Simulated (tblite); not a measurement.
Geometry relaxation, with input and output: C2H8SSi

- system: C2H8SSi, SMILES CC[SiH2]S
- method: GFN1-xTB, R-SCC (tblite 0.8.0)

The geometry comes from this level: PBE0-D4/def2-TZVP.

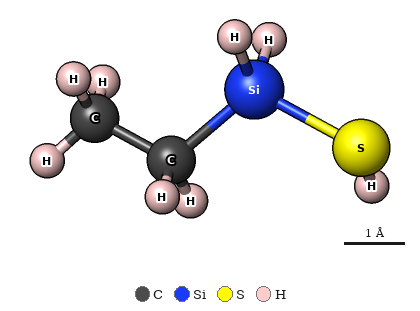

Fig. 1: The input geometry (ball-and-stick view, seen at a tilt).

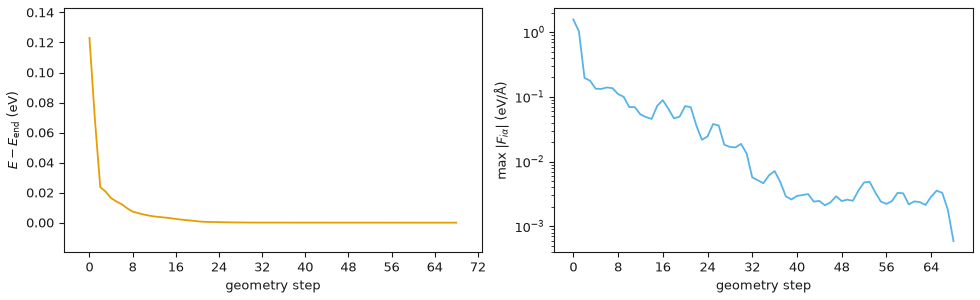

Fig. 2: Progress of the relaxation, step by step (steps are counted from 0).

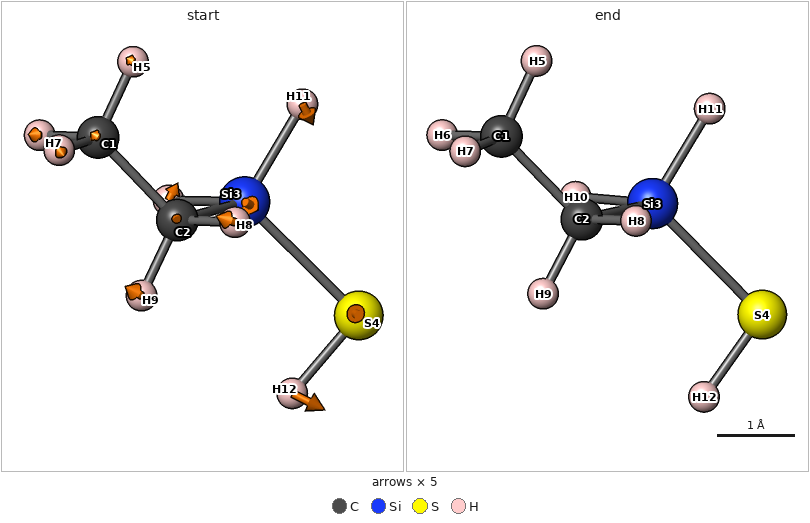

Fig. 3: Before (left) and after (right) the relaxation, at one scale (ball-and-stick view, seen at a tilt). The orange arrows give the displacements, magnified 5 times. Over 68 geometry steps the energy falls by 0.123 eV. Largest force component: 1.6 eV/Å at the start, 0.00059 eV/Å at the end. The largest move after the best rigid fit is that of H12, 0.100 Å. Largest moves by element: H 0.100 Å, Si 0.070 Å, S 0.067 Å, C 0.029 Å. Among the contacts that change: Si3–S4 2.143 → 2.080 Å, C2–Si3 1.871 → 1.920 Å, Si3–H11 1.486 → 1.452 Å, Si3–H10 1.489 → 1.456 Å. Among the angles that change: Si3–S4–H12 94.7° → 99.7°, C1–C2–H8 111.0° → 107.5°, C1–C2–H9 110.5° → 107.3°. (Atoms are counted from 1 in the order of the input.)

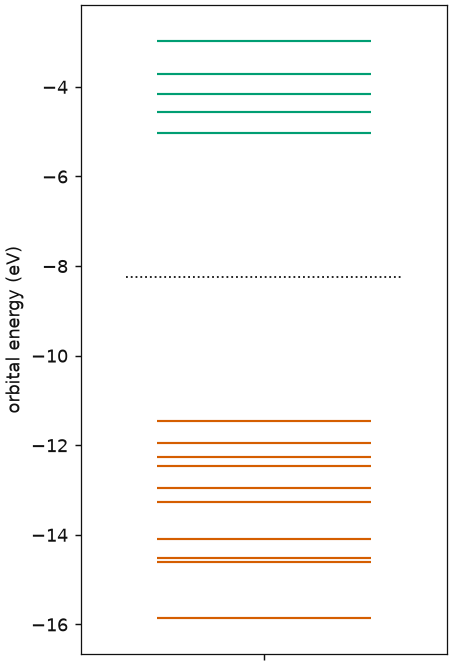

Fig. 4: Orbital energies near the frontier; the dotted line parts filled from empty levels, and levels within 0.02 eV of each other stand side by side. Highest filled −11.46 eV, lowest empty −5.04 eV, 6.42 eV apart.

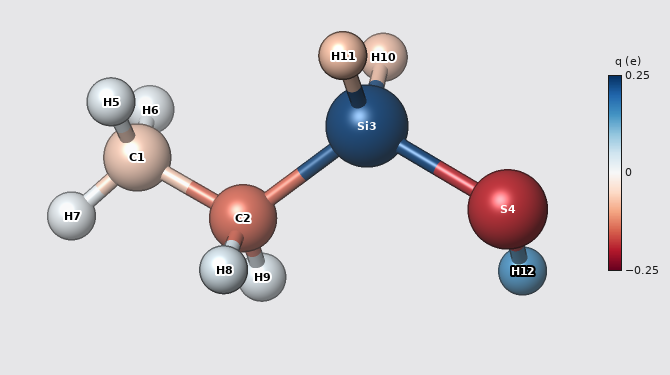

Fig. 5: Mulliken charges, as the colour of each atom (ball-and-stick view, seen at a tilt; atoms are numbered from 1 in the order of the input). By element: C −0.15 to −0.07, Si +0.23, S −0.18 and H −0.08 to +0.16 e.

These pictures come from the run below.

The input (calc.py):
```python
import json
import numpy as np
from tblite.interface import Calculator
from tblite.interface import symbols_to_numbers
from scipy.optimize import minimize

symbols = list(map(str, np.loadtxt("geom.xyz", skiprows=2, usecols=0, dtype=str, ndmin=1)))
numbers = np.array(symbols_to_numbers(symbols))
positions = np.loadtxt("geom.xyz", skiprows=2, usecols=(1, 2, 3), ndmin=2) / 0.5291772

calc = Calculator("GFN1-xTB", numbers, positions, charge=0, uhf=0)
calc.set("verbosity", 0)
calc.set("accuracy", 0.01)
last, frames, energies, grads = [None], [], [], []

def fun(x):
    calc.update(x.reshape(-1, 3))
    last[0] = calc.singlepoint(last[0])
    return float(last[0].get('energy')), last[0].get('gradient').ravel()

def show(x):
    e, g = fun(x)
    frames.append(x.reshape(-1, 3).tolist())
    energies.append(e)
    grads.append(g.reshape(-1, 3).tolist())
    print(f"{len(energies) - 1:4d} {e:16.9f} {np.abs(g).max():12.3e} {np.linalg.norm(g):12.3e}")

print("step      energy/Eh       max grad     grad norm")
show(positions.ravel())
opt = minimize(fun, positions.ravel(), jac=True, method="BFGS", callback=show, options={"gtol": 3e-05, "maxiter": 500})
print("converged:", opt.success, "-", opt.message)
fun(opt.x)
result = last[0]
final = opt.x.reshape(-1, 3)
print("final geometry (angstrom)")
for s, p in zip(symbols, final * 0.529177210903):
    print(f"{s:<2} {p[0]:12.6f} {p[1]:12.6f} {p[2]:12.6f}")
print(f"total energy: {result.get('energy') * 27.211386:.8f} eV")
eps = np.atleast_2d(result.get("orbital-energies")) * 27.211386
occ = np.atleast_2d(result.get("orbital-occupations"))
filled = occ.sum(axis=0) if eps.shape[0] == 1 else occ[0]
homo = np.nonzero(filled > 0.5)[0].max()
print("  MO   occupation   energy/eV")
for i in range(max(0, homo - 4), min(eps.shape[1], homo + 5)):
    print(f"{i + 1:4d} {filled[i]:10.4f} {eps[0, i]:12.4f}")
mu = result.get("dipole") * 2.541746
print(f"|mu|: {np.linalg.norm(mu):.4f} D, components " + " ".join(f"{c:.4f}" for c in mu))
q = result.get("charges")
print("Charges:", " ".join(f"{s}{i + 1}={c:+.4f}" for i, (s, c) in enumerate(zip(symbols, q))))
out = {k: np.asarray(result.get(k)).tolist() for k in ("energy", "gradient", "charges", "dipole", "orbital-energies", "orbital-occupations")}
out.update(symbols=symbols, positions=(positions * 0.529177210903).tolist(), final=final.tolist(), frames=frames, step_energies=energies, grads=grads, success=bool(opt.success))
json.dump(out, open("results.json", "w"))
```

File geom.xyz:
```
12
start geometry
C     -0.166600     1.719000     0.009600
C     -0.592400     0.276300     0.270400
Si     0.772400    -0.956000    -0.077700
S      0.199000    -2.979000     0.333500
H      0.674700     2.008400     0.644700
H      0.143200     1.864800    -1.028600
H     -0.982400     2.418200     0.208900
H     -0.911100     0.143700     1.309200
H     -1.456800     0.012500    -0.349000
H      1.216000    -0.820200    -1.492400
H      1.937600    -0.725800     0.816000
H     -0.756500    -3.017100    -0.610700
```

Launch command:
```bash
python calc.py
```

Log:
```
step      energy/Eh       max grad     grad norm
   0    -14.141472659    3.068e-02    4.886e-02
   1    -14.143449746    2.002e-02    3.259e-02
   2    -14.145124768    3.822e-03    1.135e-02
   3    -14.145233817    3.466e-03    8.717e-03
   4    -14.145392170    2.603e-03    5.842e-03
   5    -14.145477257    2.589e-03    6.805e-03
   6    -14.145544015    2.726e-03    7.215e-03
   7    -14.145644182    2.658e-03    6.445e-03
   8    -14.145722402    2.156e-03    4.991e-03
   9    -14.145759665    1.954e-03    4.293e-03
  10    -14.145793690    1.359e-03    3.971e-03
  11    -14.145820038    1.349e-03    3.547e-03
  12    -14.145841858    1.043e-03    2.918e-03
  13    -14.145856043    9.504e-04    2.665e-03
  14    -14.145869119    8.891e-04    2.792e-03
  15    -14.145885288    1.414e-03    3.026e-03
  16    -14.145903589    1.736e-03    3.005e-03
  17    -14.145919538    1.271e-03    2.723e-03
  18    -14.145932360    9.081e-04    2.600e-03
  19    -14.145945300    9.625e-04    2.689e-03
  20    -14.145959792    1.403e-03    2.608e-03
  21    -14.145971074    1.353e-03    1.971e-03
  22    -14.145976408    7.029e-04    1.304e-03
  23    -14.145978891    4.227e-04    1.119e-03
  24    -14.145981303    4.761e-04    1.173e-03
  25    -14.145984343    7.415e-04    1.241e-03
  26    -14.145987049    7.036e-04    1.077e-03
  27    -14.145988715    3.544e-04    8.079e-04
  28    -14.145989711    3.287e-04    6.995e-04
  29    -14.145990640    3.229e-04    7.110e-04
  30    -14.145991614    3.658e-04    6.885e-04
  31    -14.145992326    2.593e-04    5.075e-04
  32    -14.145992645    1.111e-04    2.984e-04
  33    -14.145992764    1.000e-04    2.236e-04
  34    -14.145992850    9.004e-05    2.284e-04
  35    -14.145992965    1.195e-04    2.635e-04
  36    -14.145993107    1.391e-04    2.736e-04
  37    -14.145993228    9.485e-05    2.129e-04
  38    -14.145993290    5.675e-05    1.422e-04
  39    -14.145993321    5.061e-05    1.283e-04
  40    -14.145993354    5.746e-05    1.455e-04
  41    -14.145993404    5.933e-05    1.696e-04
  42    -14.145993462    6.125e-05    1.604e-04
  43    -14.145993500    4.684e-05    1.179e-04
  44    -14.145993521    4.796e-05    1.000e-04
  45    -14.145993540    4.095e-05    1.117e-04
  46    -14.145993570    4.561e-05    1.377e-04
  47    -14.145993615    5.663e-05    1.562e-04
  48    -14.145993657    4.786e-05    1.430e-04
  49    -14.145993690    5.021e-05    1.290e-04
  50    -14.145993723    4.824e-05    1.462e-04
  51    -14.145993775    6.969e-05    1.932e-04
  52    -14.145993859    9.265e-05    2.407e-04
  53    -14.145993981    9.512e-05    2.468e-04
  54    -14.145994067    6.516e-05    1.721e-04
  55    -14.145994105    4.715e-05    1.090e-04
  56    -14.145994125    4.320e-05    1.076e-04
  57    -14.145994150    4.784e-05    1.317e-04
  58    -14.145994191    6.396e-05    1.566e-04
  59    -14.145994248    6.300e-05    1.520e-04
  60    -14.145994283    4.244e-05    1.029e-04
  61    -14.145994299    4.717e-05    7.309e-05
  62    -14.145994308    4.593e-05    7.796e-05
  63    -14.145994323    4.169e-05    9.929e-05
  64    -14.145994348    5.575e-05    1.264e-04
  65    -14.145994390    6.940e-05    1.476e-04
  66    -14.145994446    6.371e-05    1.356e-04
  67    -14.145994470    3.456e-05    8.089e-05
  68    -14.145994479    1.151e-05    3.342e-05
converged: True - Optimization terminated successfully.
final geometry (angstrom)
C     -0.170562     1.748181     0.008433
C     -0.574300     0.277862     0.258554
Si     0.796827    -1.020093    -0.091962
S      0.241528    -2.989852     0.282010
H      0.671413     2.033333     0.641769
H      0.120450     1.900458    -1.032514
H     -1.007279     2.413103     0.230558
H     -0.930473     0.203861     1.298509
H     -1.470568     0.075070    -0.350036
H      1.255471    -0.806458    -1.457127
H      1.918321    -0.791953     0.802395
H     -0.773727    -3.098712    -0.556688
total energy: -384.93211612 eV
  MO   occupation   energy/eV
   9     2.0000     -12.9463
  10     2.0000     -12.4544
  11     2.0000     -12.2726
  12     2.0000     -11.9476
  13     2.0000     -11.4644
  14     0.0000      -5.0403
  15     0.0000      -4.5495
  16     0.0000      -4.1614
  17     0.0000      -3.7189
|mu|: 1.8005 D, components -1.6130 0.3656 -0.7115
Charges: C1=-0.0661 C2=-0.1452 Si3=+0.2349 S4=-0.1840 H5=+0.0259 H6=+0.0248 H7=+0.0213 H8=+0.0387 H9=+0.0343 H10=-0.0755 H11=-0.0687 H12=+0.1595
```

Trajectory as extended XYZ (Å, eV, eV/Å), 9 of the 69 frames kept, from step=0 to step=68:
```
12
Properties=species:S:1:pos:R:3:forces:R:3 step=0 energy=-384.80908
C    -0.1666    1.7190    0.0096   -0.0734   0.6528  -0.0181
C    -0.5924    0.2763    0.2704    0.0417  -0.2482  -0.0245
Si    0.7724   -0.9560   -0.0777    0.9594  -1.5777  -0.0899
S     0.1990   -2.9790    0.3335   -0.0459   0.9732  -0.5770
H     0.6747    2.0084    0.6447   -0.0184  -0.0715   0.0112
H     0.1432    1.8648   -1.0286   -0.0237  -0.0728   0.0131
H    -0.9824    2.4182    0.2089   -0.0471  -0.0252   0.0152
H    -0.9111    0.1437    1.3092   -0.2601   0.2553   0.1651
H    -1.4568    0.0125   -0.3490   -0.3016   0.2271  -0.0005
H     1.2160   -0.8202   -1.4924   -0.1163  -0.0006   0.5264
H     1.9376   -0.7258    0.8160   -0.4068  -0.0454  -0.3647
H    -0.7565   -3.0171   -0.6107    0.2921  -0.0670   0.3439
12
Properties=species:S:1:pos:R:3:forces:R:3 step=8 energy=-384.92472
C    -0.1699    1.7299    0.0101    0.0381   0.0443  -0.0194
C    -0.5745    0.2630    0.2648   -0.0694   0.0928   0.0175
Si    0.8042   -1.0191   -0.0861   -0.0314  -0.0141   0.0175
S     0.2133   -2.9748    0.3105    0.0234  -0.0022  -0.0617
H     0.6686    2.0102    0.6486    0.0259   0.0389   0.0186
H     0.1349    1.8668   -1.0279    0.0098   0.0390  -0.0420
H    -0.9998    2.4089    0.2155   -0.0159  -0.0446   0.0112
H    -0.9358    0.1937    1.3003    0.0188  -0.0144   0.1109
H    -1.4733    0.0602   -0.3347   -0.0531  -0.0287  -0.0994
H     1.2327   -0.8197   -1.4623    0.0275  -0.0152  -0.0011
H     1.9287   -0.7427    0.7888    0.0209  -0.0466   0.0057
H    -0.7519   -3.0317   -0.5937    0.0055  -0.0492   0.0422
12
Properties=species:S:1:pos:R:3:forces:R:3 step=17 energy=-384.93008
C    -0.1694    1.7383    0.0085    0.0110   0.0371  -0.0051
C    -0.5804    0.2717    0.2657    0.0219   0.0654  -0.0096
Si    0.7943   -1.0175   -0.0838    0.0254  -0.0350  -0.0207
S     0.2361   -2.9856    0.2880   -0.0206  -0.0365  -0.0002
H     0.6680    2.0264    0.6459    0.0027  -0.0026   0.0223
H     0.1340    1.8848   -1.0295   -0.0145  -0.0091  -0.0178
H    -1.0062    2.4063    0.2184   -0.0081   0.0186   0.0014
H    -0.9348    0.2076    1.3062   -0.0109  -0.0201   0.0091
H    -1.4769    0.0730   -0.3426   -0.0117  -0.0219   0.0006
H     1.2448   -0.8230   -1.4523   -0.0024   0.0335  -0.0452
H     1.9282   -0.7722    0.7871    0.0048  -0.0021   0.0456
H    -0.7606   -3.0649   -0.5776    0.0025  -0.0274   0.0197
12
Properties=species:S:1:pos:R:3:forces:R:3 step=26 energy=-384.93192
C    -0.1702    1.7473    0.0082    0.0037   0.0045  -0.0016
C    -0.5755    0.2773    0.2637    0.0097   0.0362  -0.0071
Si    0.7955   -1.0208   -0.0893    0.0016   0.0032  -0.0131
S     0.2438   -2.9927    0.2792   -0.0109   0.0022   0.0017
H     0.6663    2.0368    0.6472   -0.0013  -0.0091  -0.0094
H     0.1289    1.8943   -1.0316    0.0031  -0.0062   0.0093
H    -1.0073    2.4160    0.2189   -0.0037  -0.0214   0.0041
H    -0.9312    0.2086    1.3039    0.0021  -0.0080   0.0035
H    -1.4723    0.0745   -0.3437   -0.0046  -0.0050  -0.0036
H     1.2468   -0.8107   -1.4581    0.0004   0.0100   0.0112
H     1.9209   -0.7905    0.7999   -0.0040  -0.0012  -0.0017
H    -0.7685   -3.0951   -0.5645    0.0039  -0.0053   0.0066
12
Properties=species:S:1:pos:R:3:forces:R:3 step=34 energy=-384.93207
C    -0.1698    1.7480    0.0080   -0.0002  -0.0008  -0.0003
C    -0.5742    0.2786    0.2626   -0.0012   0.0028  -0.0013
Si    0.7949   -1.0202   -0.0912    0.0042   0.0008  -0.0030
S     0.2422   -2.9910    0.2804   -0.0026  -0.0004   0.0011
H     0.6670    2.0370    0.6464   -0.0014  -0.0012  -0.0022
H     0.1291    1.8949   -1.0316   -0.0013   0.0025   0.0020
H    -1.0090    2.4131    0.2203    0.0032   0.0001   0.0000
H    -0.9288    0.2078    1.3032   -0.0014  -0.0027   0.0009
H    -1.4713    0.0752   -0.3445   -0.0046   0.0000   0.0001
H     1.2483   -0.8051   -1.4580    0.0030   0.0001   0.0018
H     1.9183   -0.7930    0.8006    0.0036   0.0003   0.0003
H    -0.7697   -3.1006   -0.5622   -0.0012  -0.0014   0.0007
12
Properties=species:S:1:pos:R:3:forces:R:3 step=42 energy=-384.93209
C    -0.1700    1.7479    0.0079   -0.0005  -0.0007   0.0003
C    -0.5746    0.2785    0.2619    0.0017   0.0014  -0.0008
Si    0.7954   -1.0199   -0.0917   -0.0019  -0.0014   0.0021
S     0.2414   -2.9902    0.2811   -0.0016   0.0001  -0.0022
H     0.6672    2.0362    0.6461    0.0008  -0.0007  -0.0015
H     0.1284    1.8958   -1.0317   -0.0002   0.0004   0.0006
H    -1.0086    2.4134    0.2210   -0.0011   0.0009   0.0018
H    -0.9286    0.2068    1.3026    0.0001  -0.0003   0.0013
H    -1.4724    0.0754   -0.3444   -0.0008  -0.0007  -0.0023
H     1.2504   -0.8046   -1.4576    0.0018  -0.0007  -0.0032
H     1.9190   -0.7931    0.8003   -0.0003   0.0005   0.0011
H    -0.7704   -3.1015   -0.5616    0.0020   0.0010   0.0027
12
Properties=species:S:1:pos:R:3:forces:R:3 step=51 energy=-384.93210
C    -0.1704    1.7480    0.0081    0.0022  -0.0010  -0.0007
C    -0.5748    0.2783    0.2610    0.0031   0.0019  -0.0014
Si    0.7956   -1.0199   -0.0924   -0.0013  -0.0003   0.0035
S     0.2414   -2.9900    0.2815   -0.0025   0.0003  -0.0036
H     0.6680    2.0351    0.6452    0.0008   0.0010   0.0005
H     0.1268    1.8967   -1.0316   -0.0015   0.0017  -0.0015
H    -1.0084    2.4138    0.2232    0.0003  -0.0021   0.0008
H    -0.9284    0.2062    1.3018   -0.0016  -0.0022  -0.0001
H    -1.4724    0.0754   -0.3455   -0.0016  -0.0004  -0.0006
H     1.2527   -0.8054   -1.4579   -0.0011   0.0000  -0.0010
H     1.9183   -0.7927    0.8007    0.0011   0.0008   0.0013
H    -0.7712   -3.1008   -0.5604    0.0022   0.0003   0.0028
12
Properties=species:S:1:pos:R:3:forces:R:3 step=60 energy=-384.93211
C    -0.1705    1.7482    0.0082    0.0002   0.0002   0.0001
C    -0.5744    0.2781    0.2589   -0.0008  -0.0008   0.0009
Si    0.7964   -1.0201   -0.0922    0.0003   0.0002  -0.0008
S     0.2416   -2.9901    0.2815    0.0018   0.0012   0.0019
H     0.6700    2.0339    0.6432    0.0006   0.0004  -0.0001
H     0.1228    1.8997   -1.0322   -0.0007  -0.0002  -0.0003
H    -1.0079    2.4132    0.2280    0.0008  -0.0003   0.0003
H    -0.9285    0.2042    1.2996   -0.0022   0.0008  -0.0007
H    -1.4718    0.0757   -0.3481    0.0014  -0.0010   0.0004
H     1.2548   -0.8067   -1.4575    0.0000   0.0005   0.0001
H     1.9177   -0.7916    0.8023    0.0001  -0.0012  -0.0005
H    -0.7730   -3.0997   -0.5578   -0.0015   0.0002  -0.0013
12
Properties=species:S:1:pos:R:3:forces:R:3 step=68 energy=-384.93212
C    -0.1706    1.7482    0.0084   -0.0001  -0.0001  -0.0001
C    -0.5743    0.2779    0.2586   -0.0001   0.0001  -0.0002
Si    0.7968   -1.0201   -0.0920    0.0003   0.0005   0.0001
S     0.2415   -2.9899    0.2820   -0.0001   0.0003  -0.0004
H     0.6714    2.0333    0.6418   -0.0002  -0.0005   0.0001
H     0.1205    1.9005   -1.0325    0.0000  -0.0006  -0.0002
H    -1.0073    2.4131    0.2306    0.0000   0.0000   0.0003
H    -0.9305    0.2039    1.2985    0.0003   0.0002   0.0000
H    -1.4706    0.0751   -0.3500   -0.0003   0.0006  -0.0002
H     1.2555   -0.8065   -1.4571   -0.0004  -0.0001  -0.0001
H     1.9183   -0.7920    0.8024    0.0003  -0.0003   0.0006
H    -0.7737   -3.0987   -0.5567    0.0003   0.0000   0.0003
```

Summary:

| quantity | value |
| --- | --- |
| outcome | converged |
| total energy | −14.145994 hartree |
| basis functions | 42 |
| largest force | 0.001 eV/Å |
| HOMO | −11.46 eV |
| LUMO | −5.04 eV |
| dipole moment | 1.80 D |
| hardware | 1 thread of Intel Xeon @ 2.70GHz, 189 GiB of memory available, shared host |
| wall time | 1.1 s |
| peak memory | 0.085 GiB |
